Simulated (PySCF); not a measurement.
```xyz
14
charge 0, multiplicity 1
C     3.3469   -1.4355    0.0341
C     2.6139   -0.6526    0.8701
C     1.2042   -0.5776    0.9756
C     0.0858   -0.8461    0.8425
C    -1.2881   -0.6575    0.4802
C    -1.8646    0.6677    1.0630
F    -1.0473    1.7372    0.9229
F    -3.0429    0.9446    0.5289
F    -2.0640    0.5219    2.3391
H     2.8431   -2.1988   -0.6048
H     4.4140   -1.1831   -0.2534
H     3.2523   -0.0693    1.6269
H    -2.0309   -1.4142    0.8720
H    -1.1514   -0.8325   -0.5772
```

Geometry: a frame of a GFN2-xTB molecular-dynamics simulation, not a minimum.

Describe the molecule in this file.

The molecule is C₆H₅F₃. SMILES: `C=CC#CCC(F)(F)F`. It has no ring. Among its groups: alkene, alkyne, C–F bond. Coordination, clear cases only: 2 C trigonal planar; 1 C bent; 2 C tetrahedral.

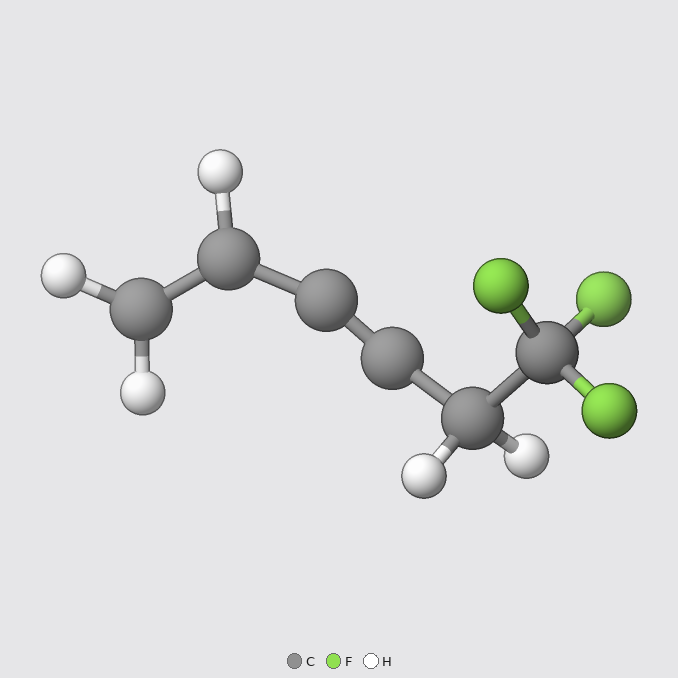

Timing: the PBE0/pcSseg-1 NMR shielding run behind this (14 atoms in its input) took 19 s on one thread of Arm Neoverse V2, with a peak memory of 0.82 GiB. The host was shared, so the time is rough.
